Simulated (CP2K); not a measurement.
# Inner-shell spectrum of acetylpyrazine, part 2 of 2

Wanted: line positions and strengths at the C K edge of acetylpyrazine.

CP2K 2026.2; core excitations of acetylpyrazine by linear-response TDDFT with core-valence separation.

So far. Step 2 (Relaxing the start structure): The optimisation converged. Bond lengths (Å): C1–C2 1.506, C2–O3 1.230, C2–C4 1.508, C4–C5 1.405, C4–N9 1.346, C5–N6 1.341, N6–C7 1.344, C7–C8 1.400, C8–N9 1.341, C–H 1.091 to 1.099.

## 4. GW2X correction, C K edge

Level of this step: core excitations by linear-response TDDFT with core-valence separation, all-electron GAPW, PBEh(45%), GW2X correction of the core level (CP2K).

Changed: GW2X switched on. The orbitals of the earlier run with this functional and basis are copied in, so most of the SCF is skipped.

File run.inp:

```
&GLOBAL
  PROJECT mol
  RUN_TYPE ENERGY
  PRINT_LEVEL LOW
  PREFERRED_DIAG_LIBRARY SCALAPACK
&END GLOBAL
&FORCE_EVAL
  &DFT
    BASIS_SET_FILE_NAME EMSL_BASIS_SETS
    POTENTIAL_FILE_NAME POTENTIAL
    AUTO_BASIS RI_XAS MEDIUM
    CHARGE 0
    &MGRID
      CUTOFF 300
      REL_CUTOFF 50
      NGRIDS 5
    &END MGRID
    &QS
      METHOD GAPW
    &END QS
    &POISSON
      PERIODIC NONE
      PSOLVER WAVELET
    &END POISSON
    &SCF
      SCF_GUESS RESTART
      EPS_SCF 1.0E-07
      MAX_SCF 60
    &END SCF
    &XC
      &XC_FUNCTIONAL
        &HYB_GGA_XC_PBEH
          _BETA 0.45
        &END HYB_GGA_XC_PBEH
      &END XC_FUNCTIONAL
      &HF
        FRACTION 0.45
        &MEMORY
          MAX_MEMORY 4800
        &END MEMORY
      &END HF
    &END XC
    &XAS_TDP
      &DONOR_STATES
        DEFINE_EXCITED BY_INDEX
        ATOM_LIST 1 2 4 5 7 8
        STATE_TYPES 1s 1s 1s 1s 1s 1s
        N_SEARCH 9
        LOCALIZE
      &END DONOR_STATES
      TAMM_DANCOFF T
      N_EXCITED 30
      GRID C 150 200
      &KERNEL
        RI_REGION 3
        &XC_FUNCTIONAL
          &HYB_GGA_XC_PBEH
            _BETA 0.45
          &END HYB_GGA_XC_PBEH
        &END XC_FUNCTIONAL
        &EXACT_EXCHANGE
          FRACTION 0.45
        &END EXACT_EXCHANGE
      &END KERNEL
      &GW2X
      &END GW2X
    &END XAS_TDP
    &LOCALIZE
    &END LOCALIZE
  &END DFT
  &SUBSYS
    &CELL
      ABC 15 15 15
      PERIODIC NONE
    &END CELL
    &TOPOLOGY
      &CENTER_COORDINATES
      &END CENTER_COORDINATES
    &END TOPOLOGY
    &COORD
      C    -2.231975    1.084041   -0.442042
      C    -1.554112   -0.260508   -0.469493
      O    -2.134477   -1.287755   -0.817911
      C    -0.103356   -0.323816   -0.061759
      C     0.590203   -1.545192   -0.093919
      N     1.888175   -1.639783    0.231285
      C     2.486045   -0.491824    0.593072
      C     1.796807    0.725526    0.640031
      N     0.499765    0.819548    0.314492
      H    -2.170053    1.527039    0.561736
      H    -1.708947    1.783436   -1.109719
      H    -3.274961    0.967645   -0.750282
      H     0.070561   -2.456491   -0.392430
      H     3.545572   -0.547798    0.852984
      H     2.300754    1.645930    0.943955
    &END COORD
    &KIND C
      BASIS_SET aug-cc-pVDZ
      POTENTIAL ALL
    &END KIND
    &KIND O
      BASIS_SET aug-cc-pVDZ
      POTENTIAL ALL
    &END KIND
    &KIND N
      BASIS_SET aug-cc-pVDZ
      POTENTIAL ALL
    &END KIND
    &KIND H
      BASIS_SET aug-cc-pVDZ
      POTENTIAL ALL
    &END KIND
  &END SUBSYS
&END FORCE_EVAL
```

The run is started by

```console
OMP_NUM_THREADS=2 cp2k.psmp -i run.inp -o run.out
```

Numbers of over 12 decimals in the logs are rounded to 6 here.

Output:

```text
 [... SCF ...]
 Total energy:                                              -416.562198
 [...]
  # Start of calculations for donor state of type 1s for atom   5 of kind C
    The following localized MO(s) have been associated with the donor state(s)
    based on the overlap with the components of a minimal STO basis:
                                             Spin   MO index     overlap(sum)
                                                1          8          0.98622
    The next best overlap for spin 1 is 0.00000 for MO with index    1
    Mulliken population analysis retricted to the associated MO(s) yields:
                                                  Spin  MO index     charge
                                                     1         8      0.985
    - GW2X correction for donor MO with spin  1 and MO index    8:
                             iteration                convergence (eV)
                                     1                       11.165873
                                     2                        2.173862
                                     3                        0.031154
                                     4                        0.000006
      Final GW2X shift for this donor MO (eV):   5.732293
    Calculations done:
    First singlet XAS excitation energy (eV):                287.028193
    Ionization potentials for XPS (GW2X):                    293.426873
  # Start of calculations for donor state of type 1s for atom   8 of kind C
    The following localized MO(s) have been associated with the donor state(s)
    based on the overlap with the components of a minimal STO basis:
                                             Spin   MO index     overlap(sum)
                                                1          7          0.99191
    The next best overlap for spin 1 is 0.00000 for MO with index    1
    Mulliken population analysis retricted to the associated MO(s) yields:
                                                  Spin  MO index     charge
                                                     1         7      0.992
    - GW2X correction for donor MO with spin  1 and MO index    7:
                             iteration                convergence (eV)
[...]
Final GW2X shift for this donor MO (eV):   5.663410
    Calculations done:
    First singlet XAS excitation energy (eV):                287.315866
    Ionization potentials for XPS (GW2X):                    293.398284
  # Computing the RI 3-center Exchange integrals for batch    2(/   3) of 2 atoms of kind: C
  # Start of calculations for donor state of type 1s for atom   4 of kind C
    The following localized MO(s) have been associated with the donor state(s)
    based on the overlap with the components of a minimal STO basis:
                                             Spin   MO index     overlap(sum)
[...]
The following localized MO(s) have been associated with the donor state(s)
    based on the overlap with the components of a minimal STO basis:
                                             Spin   MO index     overlap(sum)
[...]
The next best overlap for spin 1 is 0.00000 for MO with index    1
    Mulliken population analysis retricted to the associated MO(s) yields:
                                                  Spin  MO index     charge
[...]
- GW2X correction for donor MO with spin  1 and MO index    5:
                             iteration                convergence (eV)
[...]
Final GW2X shift for this donor MO (eV):   5.666717
    Calculations done:
    First singlet XAS excitation energy (eV):                287.016958
    Ionization potentials for XPS (GW2X):                    293.459697
  # Computing the RI 3-center Exchange integrals for batch    3(/   3) of 2 atoms of kind: C
  # Start of calculations for donor state of type 1s for atom   1 of kind C
    The following localized MO(s) have been associated with the donor state(s)
    based on the overlap with the components of a minimal STO basis:
                                             Spin   MO index     overlap(sum)
[...]
The next best overlap for spin 1 is 0.00000 for MO with index    1
    Mulliken population analysis retricted to the associated MO(s) yields:
                                                  Spin  MO index     charge
[...]
- GW2X correction for donor MO with spin  1 and MO index    9:
                             iteration                convergence (eV)
[...]
Final GW2X shift for this donor MO (eV):   6.405303
    Calculations done:
    First singlet XAS excitation energy (eV):                288.195354
    Ionization potentials for XPS (GW2X):                    292.498734
  # Start of calculations for donor state of type 1s for atom   2 of kind C
    The following localized MO(s) have been associated with the donor state(s)
    based on the overlap with the components of a minimal STO basis:
                                             Spin   MO index     overlap(sum)
                                                1          4          0.99149
    The next best overlap for spin 1 is 0.00000 for MO with index    1
    Mulliken population analysis retricted to the associated MO(s) yields:
                                                  Spin  MO index     charge
                                                     1         4      0.991
    - GW2X correction for donor MO with spin  1 and MO index    4:
                             iteration                convergence (eV)
[...]
3                        0.011796
                                     4                        0.000001
      Final GW2X shift for this donor MO (eV):   6.372088
    Calculations done:
    First singlet XAS excitation energy (eV):                288.055888
    Ionization potentials for XPS (GW2X):                    295.311515
  !===========================================================================!
  !     End of TDDFPT driven X-rays absorption spectroscopy calculations      !
  !===========================================================================!
 ENERGY| Total FORCE_EVAL ( QS ) energy [hartree]           -414.483233
```

Wall time 85 s (2 threads of Intel Xeon 6975P-C (Granite Rapids), shared host); peak memory 4.3 GiB.

The closing ENERGY line (-414.483 Ha) differs from the SCF total energy (-416.562 Ha); it is printed after the GW2X step and isn't used here.

Against PBEh(45%) in aug-cc-pVDZ, the leading lines move by +6.41 eV (C1, to 290.91), +6.38 eV (C2, to 288.06), +5.33 eV (C4, to 286.73), +5.73 eV (C5, to 287.03), +5.67 eV (C7, to 287.02) and +5.67 eV (C8, to 287.32).

| atom | GW2X shift (eV) | core ionisation energy (eV) | leading line (eV) | term value (eV) |
| --- | --- | --- | --- | --- |
| C1 | 6.41 | 292.50 | 290.91 | 1.59 |
| C2 | 6.37 | 295.31 | 288.06 | 7.25 |
| C4 | 5.32 | 293.10 | 286.73 | 6.37 |
| C5 | 5.73 | 293.43 | 287.03 | 6.40 |
| C7 | 5.67 | 293.46 | 287.02 | 6.44 |
| C8 | 5.66 | 293.40 | 287.32 | 6.08 |

## 5. Another basis, C K edge

Changed: basis from aug-cc-pVDZ to pc-1.

File run.inp:

```
&GLOBAL
  PROJECT mol
  RUN_TYPE ENERGY
  PRINT_LEVEL LOW
  PREFERRED_DIAG_LIBRARY SCALAPACK
&END GLOBAL
&FORCE_EVAL
  &DFT
    BASIS_SET_FILE_NAME EMSL_BASIS_SETS
    POTENTIAL_FILE_NAME POTENTIAL
    AUTO_BASIS RI_XAS MEDIUM
    CHARGE 0
    &MGRID
      CUTOFF 300
      REL_CUTOFF 50
      NGRIDS 5
    &END MGRID
    &QS
      METHOD GAPW
    &END QS
    &POISSON
      PERIODIC NONE
      PSOLVER WAVELET
    &END POISSON
    &SCF
      SCF_GUESS ATOMIC
      EPS_SCF 1.0E-07
      MAX_SCF 60
    &END SCF
    &XC
      &XC_FUNCTIONAL
        &HYB_GGA_XC_PBEH
          _BETA 0.45
        &END HYB_GGA_XC_PBEH
      &END XC_FUNCTIONAL
      &HF
        FRACTION 0.45
        &MEMORY
          MAX_MEMORY 4800
        &END MEMORY
      &END HF
    &END XC
    &XAS_TDP
      &DONOR_STATES
        DEFINE_EXCITED BY_INDEX
        ATOM_LIST 1 2 4 5 7 8
        STATE_TYPES 1s 1s 1s 1s 1s 1s
        N_SEARCH 9
        LOCALIZE
      &END DONOR_STATES
      TAMM_DANCOFF T
      N_EXCITED 30
      GRID C 150 200
      &KERNEL
        RI_REGION 3
        &XC_FUNCTIONAL
          &HYB_GGA_XC_PBEH
            _BETA 0.45
          &END HYB_GGA_XC_PBEH
        &END XC_FUNCTIONAL
        &EXACT_EXCHANGE
          FRACTION 0.45
        &END EXACT_EXCHANGE
      &END KERNEL
    &END XAS_TDP
    &LOCALIZE
    &END LOCALIZE
  &END DFT
  &SUBSYS
    &CELL
      ABC 15 15 15
      PERIODIC NONE
    &END CELL
    &TOPOLOGY
      &CENTER_COORDINATES
      &END CENTER_COORDINATES
    &END TOPOLOGY
    &COORD
      C    -2.231975    1.084041   -0.442042
      C    -1.554112   -0.260508   -0.469493
      O    -2.134477   -1.287755   -0.817911
      C    -0.103356   -0.323816   -0.061759
      C     0.590203   -1.545192   -0.093919
      N     1.888175   -1.639783    0.231285
      C     2.486045   -0.491824    0.593072
      C     1.796807    0.725526    0.640031
      N     0.499765    0.819548    0.314492
      H    -2.170053    1.527039    0.561736
      H    -1.708947    1.783436   -1.109719
      H    -3.274961    0.967645   -0.750282
      H     0.070561   -2.456491   -0.392430
      H     3.545572   -0.547798    0.852984
      H     2.300754    1.645930    0.943955
    &END COORD
    &KIND C
      BASIS_SET pc-1
      POTENTIAL ALL
    &END KIND
    &KIND O
      BASIS_SET pc-1
      POTENTIAL ALL
    &END KIND
    &KIND N
      BASIS_SET pc-1
      POTENTIAL ALL
    &END KIND
    &KIND H
      BASIS_SET pc-1
      POTENTIAL ALL
    &END KIND
  &END SUBSYS
&END FORCE_EVAL
```

Output:

```text
 [... SCF ...]
 Total energy:                                              -416.413895
 [...]
  # Start of calculations for donor state of type 1s for atom   5 of kind C
    The following localized MO(s) have been associated with the donor state(s)
    based on the overlap with the components of a minimal STO basis:
                                             Spin   MO index     overlap(sum)
                                                1          8          0.99839
[...]
Mulliken population analysis retricted to the associated MO(s) yields:
                                                  Spin  MO index     charge
                                                     1         4      0.998
    Calculations done:
    First singlet XAS excitation energy (eV):                281.360693
  !===========================================================================!
  !     End of TDDFPT driven X-rays absorption spectroscopy calculations      !
  !===========================================================================!
 ENERGY| Total FORCE_EVAL ( QS ) energy [hartree]           -416.413895
```

Elapsed: 1.7 min, on 2 threads; peak memory 1.9 GiB.

Against PBEh(45%) in aug-cc-pVDZ, the leading lines move by -0.32 eV (C2, to 281.36), -0.35 eV (C4, to 281.05), -0.34 eV (C5, to 280.96), -0.35 eV (C7, to 281.00) and -0.33 eV (C8, to 281.32); the strength of C2's goes from 0.0622 to 0.0666. For C1 the rule picks another line of the list in the two runs, so no shift is given.

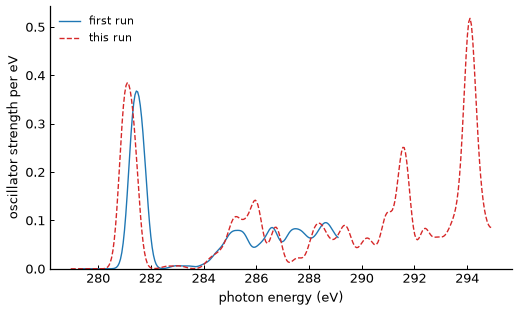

This run beside the first.

## 6. Full TDDFT, C K edge

Changed: the Tamm–Dancoff approximation dropped. The orbitals of the earlier run with this functional and basis are copied in, so most of the SCF is skipped.

File run.inp:

```
&GLOBAL
  PROJECT mol
  RUN_TYPE ENERGY
  PRINT_LEVEL LOW
  PREFERRED_DIAG_LIBRARY SCALAPACK
&END GLOBAL
&FORCE_EVAL
  &DFT
    BASIS_SET_FILE_NAME EMSL_BASIS_SETS
    POTENTIAL_FILE_NAME POTENTIAL
    AUTO_BASIS RI_XAS MEDIUM
    CHARGE 0
    &MGRID
      CUTOFF 300
      REL_CUTOFF 50
      NGRIDS 5
    &END MGRID
    &QS
      METHOD GAPW
    &END QS
    &POISSON
      PERIODIC NONE
      PSOLVER WAVELET
    &END POISSON
    &SCF
      SCF_GUESS RESTART
      EPS_SCF 1.0E-07
      MAX_SCF 60
    &END SCF
    &XC
      &XC_FUNCTIONAL
        &HYB_GGA_XC_PBEH
          _BETA 0.45
        &END HYB_GGA_XC_PBEH
      &END XC_FUNCTIONAL
      &HF
        FRACTION 0.45
        &MEMORY
          MAX_MEMORY 4800
        &END MEMORY
      &END HF
    &END XC
    &XAS_TDP
      &DONOR_STATES
        DEFINE_EXCITED BY_INDEX
        ATOM_LIST 1 2 4 5 7 8
        STATE_TYPES 1s 1s 1s 1s 1s 1s
        N_SEARCH 9
        LOCALIZE
      &END DONOR_STATES
      TAMM_DANCOFF F
      N_EXCITED 30
      GRID C 150 200
      &KERNEL
        RI_REGION 3
        &XC_FUNCTIONAL
          &HYB_GGA_XC_PBEH
            _BETA 0.45
          &END HYB_GGA_XC_PBEH
        &END XC_FUNCTIONAL
        &EXACT_EXCHANGE
          FRACTION 0.45
        &END EXACT_EXCHANGE
      &END KERNEL
    &END XAS_TDP
    &LOCALIZE
    &END LOCALIZE
  &END DFT
  &SUBSYS
    &CELL
      ABC 15 15 15
      PERIODIC NONE
    &END CELL
    &TOPOLOGY
      &CENTER_COORDINATES
      &END CENTER_COORDINATES
    &END TOPOLOGY
    &COORD
      C    -2.231975    1.084041   -0.442042
      C    -1.554112   -0.260508   -0.469493
      O    -2.134477   -1.287755   -0.817911
      C    -0.103356   -0.323816   -0.061759
      C     0.590203   -1.545192   -0.093919
      N     1.888175   -1.639783    0.231285
      C     2.486045   -0.491824    0.593072
      C     1.796807    0.725526    0.640031
      N     0.499765    0.819548    0.314492
      H    -2.170053    1.527039    0.561736
      H    -1.708947    1.783436   -1.109719
      H    -3.274961    0.967645   -0.750282
      H     0.070561   -2.456491   -0.392430
      H     3.545572   -0.547798    0.852984
      H     2.300754    1.645930    0.943955
    &END COORD
    &KIND C
      BASIS_SET aug-cc-pVDZ
      POTENTIAL ALL
    &END KIND
    &KIND O
      BASIS_SET aug-cc-pVDZ
      POTENTIAL ALL
    &END KIND
    &KIND N
      BASIS_SET aug-cc-pVDZ
      POTENTIAL ALL
    &END KIND
    &KIND H
      BASIS_SET aug-cc-pVDZ
      POTENTIAL ALL
    &END KIND
  &END SUBSYS
&END FORCE_EVAL
```

Output:

```text
 [... SCF ...]
 Total energy:                                              -416.562198
 [...]
  # Start of calculations for donor state of type 1s for atom   5 of kind C
    The following localized MO(s) have been associated with the donor state(s)
    based on the overlap with the components of a minimal STO basis:
                                             Spin   MO index     overlap(sum)
                                                1          8          0.98622
[...]
Mulliken population analysis retricted to the associated MO(s) yields:
                                                  Spin  MO index     charge
                                                     1         4      0.991
    Calculations done:
    First singlet XAS excitation energy (eV):                281.682599
  !===========================================================================!
  !     End of TDDFPT driven X-rays absorption spectroscopy calculations      !
  !===========================================================================!
 ENERGY| Total FORCE_EVAL ( QS ) energy [hartree]           -416.562198
```

The job ended after 73 s (2 threads; peak memory 3.9 GiB).

Against PBEh(45%) in aug-cc-pVDZ, the leading lines stay where they were.

## 7. The C K edge level by level

| level | exact exchange (%) | C1 (eV) | C2 (eV) | C4 (eV) | C5 (eV) | C7 (eV) | C8 (eV) |
| --- | --- | --- | --- | --- | --- | --- | --- |
| PBEh(45%) | 45 | 284.50* | 281.68 | 281.40 | 281.30 | 281.35 | 281.65 |
| PBEh(45%) + GW2X | 45 | 290.91* | 288.06 | 286.73 | 287.03 | 287.02 | 287.32 |

Leading lines; a star marks one with a weaker line over the strength cut below it.

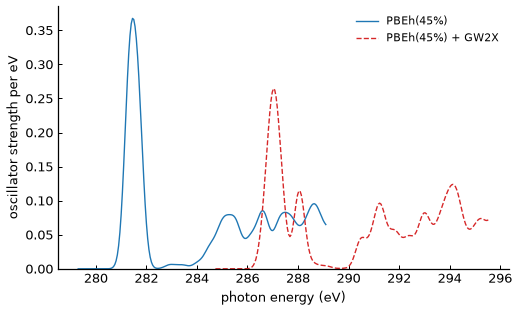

The spectrum at each level.

## 8. Summary of results

```json
{
  "C 1s ionisation energy, PBEh(45%) + GW2X": "C1 292.50, C2 295.31, C4 293.10, C5 293.43, C7 293.46 and C8 293.40 eV",
  "C K edge, leading lines, PBEh(45%) + GW2X": "C1 290.91 eV, C2 288.06 eV, C4 286.73 eV, C5 287.03 eV, C7 287.02 eV and C8 287.32 eV"
}
```

**Reading.** At PBEh(45%) + GW2X the leading lines run from C4 (bonded to 2 C and N) to C1 (bonded to C and 3 H) over 4.18 eV. Not shown: BHandHLYP + GW2X at the C K edge and BHandHLYP at the C K edge, which gave a spurious low root or one that runs against the share of exact exchange. Lines are vertical, at one geometry, with no vibrational structure. GW2X ionisation energies and lines can be off by 1 to 2 eV either way, and a good line position may hide errors that cancel. These values hold no scalar relativity, about 0.1 eV for C 1s. Rydberg lines, and the discretised continuum above threshold, depend on the basis and the box.

[Banner, clock and machine lines of the logs are left out without a mark of their own.]

[Logs are printed without paths, hosts, clocks, repeated set-up lines and the standing remarks that a program may print on its own settings, such as how far it seeks lower states.]

[Hosts, paths, dates, database ids (printed as entryN), source tags and the programs' standing remarks are cut or masked in the printed files.]
